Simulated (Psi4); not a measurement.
## Polarizability calculation, with input and output: C3H4F2

System: C3H4F2, SMILES FC=CCF.
Method: B3LYP/aug-pcseg-1, RKS (Psi4 1.11).

The geometry comes from this level: PBE0-D4/def2-TZVP.

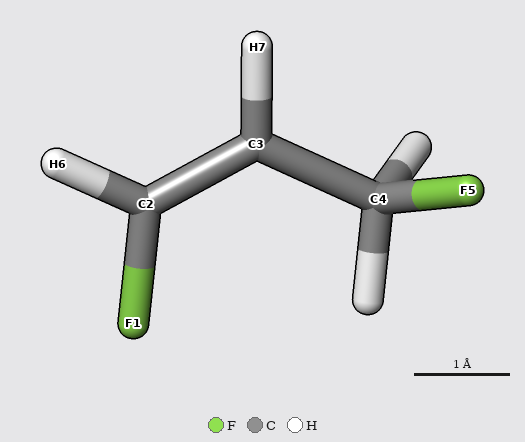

The structure (stick view, seen at a tilt; atoms are numbered from 1 in the order of the input).

**Results in brief**

| quantity | value |
| --- | --- |
| outcome | converged |
| total energy | −316.333006 hartree |
| basis functions | 151 |
| HOMO | −7.73 eV |
| LUMO | −0.57 eV |
| dipole moment | 1.93 D |
| hardware | 1 thread of AMD EPYC (Zen 3), 128 GiB of memory available, shared host |
| wall time | 2.7 min |
| peak memory | 1.3 GiB |

**The input (calc.inp)**
```
memory 1600 MB

molecule mol {
  F     -1.771300     0.696200    -0.764200
  C     -0.756800    -0.083800    -1.148800
  C      0.269900    -0.355400    -0.364300
  C      0.439500     0.155200     1.019400
  F      1.656600     0.811400     1.133700
  H     -0.888900    -0.458700    -2.156900
  H      1.042400    -1.001300    -0.765600
  H      0.449800    -0.666700     1.742700
  H     -0.352600     0.856800     1.286900
  symmetry c1
}

set {
  basis aug-pcseg-1
  puream true
  scf_type df
  dft_radial_points 99
  dft_spherical_points 590
}

e_tot, wfn = properties("b3lyp", properties=['dipole_polarizabilities'], return_wfn=True)
```

Run as:
```bash
psi4 -n 1 calc.inp calc.out
```

**What the program printed**
```
Psi4 1.11 release

   => Loading Basis Set <=

    Name: AUG-PCSEG-1
    Role: ORBITAL
    Keyword: BASIS

         ---------------------------------------------------------
                                   SCF
                              RKS Reference
                        1 Threads,   1525 MiB Core
         ---------------------------------------------------------

  ==> Geometry <==

    Molecular point group: c1
    Full point group: C1

    Geometry (in Angstrom), charge = 0, multiplicity = 1:

       Center              X                  Y                   Z               Mass
    ------------   -----------------  -----------------  -----------------  -----------------
         F           -1.739321073167     0.389206062966    -0.779623263286    18.998403162730
         C           -0.724821073167    -0.390793937034    -1.164223263286    12.000000000000
         C            0.301878926833    -0.662393937034    -0.379723263286    12.000000000000
         C            0.471478926833    -0.151793937034     1.003976736714    12.000000000000
         F            1.688578926833     0.504406062966     1.118276736714    18.998403162730
         H           -0.856921073167    -0.765693937034    -2.172323263286     1.007825032230
         H            1.074378926833    -1.308293937034    -0.781023263286     1.007825032230
         H            0.481778926833    -0.973693937034     1.727276736714     1.007825032230
         H           -0.320621073167     0.549806062966     1.271476736714     1.007825032230

  Running in c1 symmetry.

  Rotational constants: A =      0.46133  B =      0.08861  C =      0.08056 [cm^-1]
  Rotational constants: A =  13830.45688  B =   2656.43761  C =   2415.24572 [MHz]
  Nuclear repulsion =  168.442552110584870

  Charge       = 0
  Multiplicity = 1
  Electrons    = 40
  Nalpha       = 20
  Nbeta        = 20

  ==> Algorithm <==

  SCF Algorithm Type is DF.
  DIIS enabled.
  MOM disabled.
  Fractional occupation disabled.
  Guess Type is SAD.
  Energy threshold   = 1.00e-06
  Density threshold  = 1.00e-06
  Integral threshold = 1.00e-12

  ==> Primary Basis <==

  Basis Set: AUG-PCSEG-1
    Blend: AUG-PCSEG-1
    Number of shells: 65
    Number of basis functions: 151
    Number of Cartesian functions: 161
    Spherical Harmonics?: true
    Max angular momentum: 2

  ==> DFT Potential <==

   => LibXC <=

    Version 7.1.2

   => Composite Functional: B3LYP <=

    B3LYP Hyb-GGA Exchange-Correlation Functional

    Deriv               =              1
    GGA                 =           TRUE
    Meta                =          FALSE

    Exchange Hybrid     =           TRUE
    MP2 Hybrid          =          FALSE

   => Exchange Functionals <=

    0.0800   Slater exchange
    0.7200         Becke 88

   => Exact (HF) Exchange <=

    0.2000               HF

   => Correlation Functionals <=

    0.1900   Vosko, Wilk & Nusair (VWN5_RPA)
    0.8100   Lee, Yang & Parr

   => LibXC Density Thresholds  <==

    XC_HYB_GGA_XC_B3LYP:  1.00E-15

   => Molecular Quadrature <=

    Radial Scheme          =       TREUTLER
    Pruning Scheme         =           NONE
    Nuclear Scheme         =       TREUTLER

    Blocking Scheme        =         OCTREE
    BS radius alpha        =              1
    Pruning alpha          =              1
    Radial Points          =             99
    Spherical Points       =            590
    Total Points           =         502446
    Total Blocks           =           3598
    Max Points             =            256
    Max Functions          =            149
    Weights Tolerance      =       1.00E-15

   => Loading Basis Set <=

    Name: (AUG-PCSEG-1 AUX)
    Role: JKFIT
    Keyword: DF_BASIS_SCF

  ==> Integral Setup <==

  DFHelper Memory: AOs need 0.082 GiB; user supplied 0.082 GiB.
  SCF_SUBTYPE=INCORE selected. In-core MEM_DF algorithm will be used.
  Using in-core AOs.

  ==> MemDFJK: Density-Fitted J/K Matrices <==

    J tasked:                   Yes
    K tasked:                   Yes
    wK tasked:                   No
    Memory [MiB]:                83
    Algorithm:                 Core
    Schwarz Cutoff:           1E-12
    Mask sparsity (%):       1.1666
    Fitting Condition:        1E-10

   => Auxiliary Basis Set <=

  Basis Set: (AUG-PCSEG-1 AUX)
    Blend: DEF2-UNIVERSAL-JKFIT
    Number of shells: 149
    Number of basis functions: 451
    Number of Cartesian functions: 533
    Spherical Harmonics?: true
    Max angular momentum: 4

  Cached 50.0% of DFT collocation blocks in 0.960 [GiB].

  Minimum eigenvalue in the overlap matrix is 3.4103300207E-05.
  Reciprocal condition number of the overlap matrix is 2.8674368842E-06.
    Using symmetric orthogonalization.

  ==> Pre-Iterations <==

  SCF Guess: Superposition of Atomic Densities via on-the-fly atomic UHF (no occupation information).

   -------------------------
    Irrep   Nso     Nmo
   -------------------------
     A        151     151
   -------------------------
    Total     151     151
   -------------------------

  ==> Iterations <==

                           Total Energy        Delta E     RMS |[F,P]|

   @DF-RKS iter SAD:  -315.75400569306527   -3.15754e+02   0.00000e+00
   @DF-RKS iter   1:  -316.01750229773381   -2.63497e-01   5.08296e-03 DIIS/ADIIS
   @DF-RKS iter   2:  -315.85324995011820    1.64252e-01   6.03591e-03 DIIS/ADIIS
   @DF-RKS iter   3:  -316.31756943258739   -4.64319e-01   1.18816e-03 DIIS/ADIIS
   @DF-RKS iter   4:  -316.33038222582724   -1.28128e-02   5.02237e-04 DIIS/ADIIS
   @DF-RKS iter   5:  -316.33297426385593   -2.59204e-03   5.55588e-05 DIIS
   @DF-RKS iter   6:  -316.33300426389792   -3.00000e-05   1.32817e-05 DIIS
   @DF-RKS iter   7:  -316.33300560419445   -1.34030e-06   6.70768e-06 DIIS
   @DF-RKS iter   8:  -316.33300601110864   -4.06914e-07   1.42732e-06 DIIS
   @DF-RKS iter   9:  -316.33300602750285   -1.63942e-08   4.73051e-07 DIIS
  Energy and wave function converged.

  ==> Post-Iterations <==

   Electrons on quadrature grid:
      Ntotal   =   40.0000003444 ; deviation = 3.444e-07

    Orbital Energies [Eh]
    ---------------------

    Doubly Occupied:

       1A    -24.709811     2A    -24.669190     3A    -10.278880
       4A    -10.266628     5A    -10.197873     6A     -1.256257
       7A     -1.206980     8A     -0.818801     9A     -0.711528
      10A     -0.613545    11A     -0.556320    12A     -0.529385
      13A     -0.508355    14A     -0.488672    15A     -0.483967
      16A     -0.441993    17A     -0.406430    18A     -0.359431
      19A     -0.358076    20A     -0.284171

    Virtual:

      21A     -0.020981    22A     -0.011879    23A      0.003492
      24A      0.012493    25A      0.023486    26A      0.037814
      27A      0.044926    28A      0.057041    29A      0.064715
      30A      0.073161    31A      0.075887    32A      0.082496
      33A      0.086469    34A      0.093142    35A      0.101969
      36A      0.117055    37A      0.129513    38A      0.134587
      39A      0.141514    40A      0.155358    41A      0.171963
      42A      0.176382    43A      0.182695    44A      0.191111
      45A      0.193776    46A      0.204075    47A      0.216522
      48A      0.223092    49A      0.231874    50A      0.236782
      51A      0.240327    52A      0.251663    53A      0.257887
      54A      0.261720    55A      0.265471    56A      0.274379
      57A      0.293379    58A      0.300867    59A      0.316942
      60A      0.327603    61A      0.332231    62A      0.342019
      63A      0.357518    64A      0.364667    65A      0.376581
      66A      0.397412    67A      0.414394    68A      0.421260
      69A      0.439112    70A      0.444211    71A      0.455930
      72A      0.458520    73A      0.463341    74A      0.476319
      75A      0.493488    76A      0.497391    77A      0.528293
      78A      0.556922    79A      0.582076    80A      0.637625
      81A      0.671033    82A      0.687790    83A      0.713341
      84A      0.729895    85A      0.737727    86A      0.746186
      87A      0.774824    88A      0.792499    89A      0.804484
      90A      0.845623    91A      0.854394    92A      0.875643
      93A      0.887724    94A      0.923080    95A      0.938000
      96A      0.946055    97A      0.960965    98A      0.987107
      99A      1.039571   100A      1.062191   101A      1.093119
     102A      1.158313   103A      1.216352   104A      1.290363
     105A      1.367121   106A      1.452964   107A      1.490123
     108A      1.525449   109A      1.548454   110A      1.572136
     111A      1.630102   112A      1.696408   113A      1.754762
     114A      1.802355   115A      1.820305   116A      1.860145
     117A      1.889995   118A      1.922972   119A      1.969104
     120A      2.001021   121A      2.037039   122A      2.056129
     123A      2.121240   124A      2.156087   125A      2.251715
     126A      2.291444   127A      2.328841   128A      2.416410
     129A      2.428363   130A      2.451081   131A      2.552175
     132A      2.557790   133A      2.628127   134A      2.690461
     135A      2.711858   136A      2.810726   137A      2.851006
     138A      2.877134   139A      2.908184   140A      2.916834
     141A      2.925134   142A      2.975274   143A      3.045059
     144A      3.100314   145A      3.138165   146A      3.159801
     147A      3.241566   148A      3.333178   149A      3.518004
     150A      3.546676   151A      3.622296

    Final Occupation by Irrep:
              A
    DOCC [    20 ]
    NA   [    20 ]
    NB   [    20 ]

  @DF-RKS Final Energy:  -316.33300602750285

   => Energetics <=

    Nuclear Repulsion Energy =            168.4425521105848702
    One-Electron Energy =                -768.8081238506229056
    Two-Electron Energy =                 315.2986057944929144
    DFT Exchange-Correlation Energy =     -31.2660400819577369
    Empirical Dispersion Energy =           0.0000000000000000
    VV10 Nonlocal Energy =                  0.0000000000000000
    Total Energy =                       -316.3330060275028472

Computation Completed

Properties will be evaluated at   0.000000,   0.000000,   0.000000 [a0]

Properties computed using the B3LYP density matrix

 Multipole Moments:

 ------------------------------------------------------------------------------------
     Multipole            Electronic (a.u.)      Nuclear  (a.u.)        Total (a.u.)
 ------------------------------------------------------------------------------------

 L = 1.  Multiply by 2.5417464519 to convert [e a0] to [Debye]
 Dipole X            :         -0.6720032            0.4028085           -0.2691948
 Dipole Y            :          2.5327909           -3.1846751           -0.6518842
 Dipole Z            :         -0.0053929           -0.2769026           -0.2822954
 Magnitude           :                                                    0.7596773

 ------------------------------------------------------------------------------------

         ---------------------------------------------------------
                       CPSCF Linear Response Solver
         ---------------------------------------------------------

   ==> Requested Responses <==

    Dipole polarizabilities

   ==> Coupled-Perturbed RKS Solver <==

    Maxiter             =         100
    Convergence         =   1.000E-06
    Number of equations =           3
   -----------------------------------------------------
     Iter   Residual RMS      Max RMS  Remain  Time [s]
   -----------------------------------------------------
    Guess      2.644e+00    2.801e+00       3        11
        1      1.175e+00    1.372e+00       3        20
        2      3.122e-01    3.298e-01       3        30
        3      1.067e-01    1.239e-01       3        40
        4      3.059e-02    3.297e-02       3        50
        5      7.822e-03    8.242e-03       3        60
        6      1.957e-03    2.157e-03       3        70
        7      4.077e-04    4.439e-04       3        81
        8      1.521e-04    1.617e-04       3        91
        9      4.091e-05    4.362e-05       3       101
       10      1.027e-05    1.116e-05       3       111
       11      2.344e-06    2.562e-06       3       120
       12      4.677e-07    5.207e-07       0       130
   -----------------------------------------------------

    Solver has converged.

   ==> Response Properties <==

    => Dipole polarizabilities <=

              X          Y          Z
    ----- ---------- ---------- ----------
      X     44.11317   -2.18504    8.01557
      Y     -2.18504   34.50017    1.09278
      Z      8.01557    1.09279   44.15061

	total time  =        163 seconds =       2.72 minutes

    Psi4 run time: 0:02:42.88
```

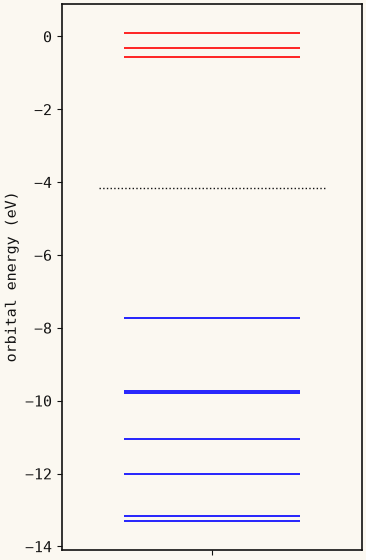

Orbital energies near the frontier; the dotted line parts filled from empty levels, and levels within 0.02 eV of each other stand side by side. Highest filled −7.73 eV, lowest empty −0.57 eV, 7.16 eV apart.
